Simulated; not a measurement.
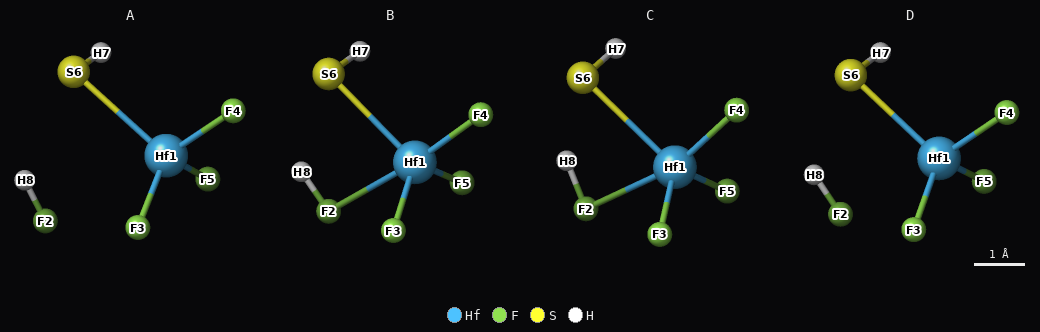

4 geometries from one relaxation of HfH2SF4, in shuffled order. Style: ball-and-stick. Shown at a tilt.

The run was meant to prepare an end point of a later path (reaction) calculation, from a guessed geometry; whether the relaxed structure still is that end point isn't judged here.

All numbers below come from RKS PBE/def2-SVP. Settings: no spin polarisation; force threshold 0.03 eV/Å; at most 50 steps.

> Put them in the order of the run, from the start to the converged end.

A, D, B, C. They are steps 0, 2, 3, 10, at +38.7 kJ/mol, +15.0 kJ/mol, +9.79 kJ/mol relative to the last. Over 9 accepted moves (10 points after the start) the energy falls by 38.7 kJ/mol. Largest force component: 0.55 eV/Å at the start, 0.022 eV/Å at the end. The line search rejected the trial step at point 5 of the run, counted from 0. The atom that moves furthest after the best rigid fit is H8 (0.61 Å). By element the largest moves are H 0.61 Å, F 0.54 Å, Hf 0.35 Å, S 0.27 Å. Some distances before and after: Hf1–F2 3.168 → 2.290 Å, Hf1–H8 3.194 → 2.438 Å, S6–H8 2.591 → 1.867 Å, F2–H8 0.937 → 1.042 Å. New bonds form, among them: Hf1–F2 (3.17 → 2.29 Å). Bond angles that change, for instance: F4–Hf1–S6 106.3° → 96.1°, F5–Hf1–S6 111.1° → 117.9°, F3–Hf1–S6 111.6° → 117.4°. Cost: 9.1 s on 4 threads of Intel(R) Xeon(R) 6975P-C (Granite Rapids) (shared host), peak memory 0.19 GiB.

Limits of the set-up: the start holds two separate molecules, 2.6 Å apart at their closest, whose relative position is a soft coordinate and is computed without a dispersion correction.
